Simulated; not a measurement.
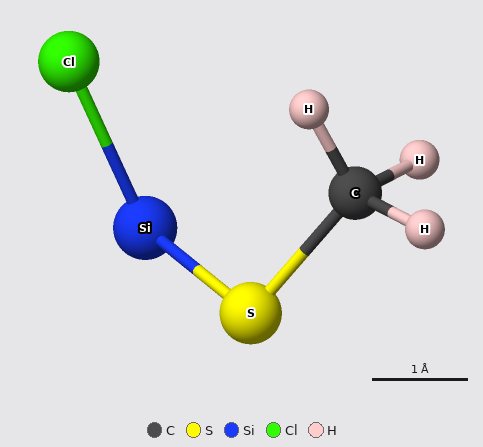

Fig. 1: The input geometry (ball-and-stick view, seen at a tilt).

## Geometry relaxation, with input and output: CH₃ClSSi

- system: CH₃ClSSi
- method: RKS BHLYP-D4/def2-SVP

It belongs to a series of runs on one base structure; here: start relaxed.

**Input file**
```yaml
crystal:
  periodic: [false, false, false]
  atoms:
    - { symbol: C, position_ang: [-0.1322, 0.7868, -0.4631] }
    - { symbol: S, position_ang: [0.9615, -0.5045, -0.8891] }
    - { symbol: Si, position_ang: [0.2496, -2.1643, 0.2745] }
    - { symbol: Cl, position_ang: [0.1992, -1.5542, 2.2378] }
    - { symbol: H, position_ang: [0.0594, 1.7016, -1.1007] }
    - { symbol: H, position_ang: [-1.2128, 0.553, -0.6871] }
    - { symbol: H, position_ang: [-0.0634, 1.1136, 0.5821] }
basis:
  gaussian: { orbitals: def2-SVP }
hamiltonian:
  xc: bhlyp
  dispersion: d4
relax:
  f_tol: 0.02
  max_steps: 40
scf:
  lower_state_search: "off"
```

Hardware: 1 CPU thread, shared host.

Command:
```bash
dft run input.yaml --threads 1 --pin off --max-ram 2048MiB --backend cpu --events-out ev --progress --plain --runs-dir out
```

**The program's output**
```
Error: YAML parse error: error: line 14 column 7: hamiltonian.xc: unknown variant `bhlyp`, expected one of `lda`, `lda-pw`, `pw92`, `pbe`, `pbesol`, `rpbe`, `revpbe`, `blyp`, `pbe0`, `revpbe0`, `b3lyp`, `b3lyp5`, `hse06`, `wpbeh`, `hiss`, `lc_wpbe`, `cam_b3lyp`, `hf`, `r2scan`, `r2scanh`, `r2scan0`, `r2scan50`
  --> <input>:14:7
   |
12 |   gaussian: { orbitals: def2-SVP }
13 | hamiltonian:
14 |   xc: bhlyp
   |       ^ hamiltonian.xc: unknown variant `bhlyp`, expected one of `lda`, `lda-pw`, `pw92`, `pbe`, `pbesol`, `rpbe`, `revpbe`, `blyp`, `pbe0`, `revpbe0`, `b3lyp`, `b3lyp5`, `hse06`, `wpbeh`, `hiss`, `lc_wpbe`, `cam_b3lyp`, `hf`, `r2scan`, `r2scanh`, `r2scan0`, `r2scan50`
15 |   dispersion: d4
16 | relax:
   |
```

**What the run reported**

| quantity | value |
| --- | --- |
| outcome | refused by the program |

**Diagnosis**

The program refused the input: “YAML parse error: error: line 14 column 7: hamiltonian.xc: unknown variant `bhlyp`, expected one of `lda`, `lda-pw`, `pw92`, `pbe`, `pbesol`, `rpbe`, `revpbe`, `blyp`, `pbe0`, `revpbe0`, `b3lyp`, `b3lyp5`, `hse06`, `wpbeh`, `hiss`, `lc_wpbe`, `cam_b3lyp`, `hf`, `r2scan`, `r2scanh`, `r2scan0`, `r2scan50` --> …”

Time and hardware: the BHLYP-D4/def2-SVP relaxation behind this (7 atoms in its input) lasted 0.02 s of wall time on one thread (processor not recorded). The program was a development build.
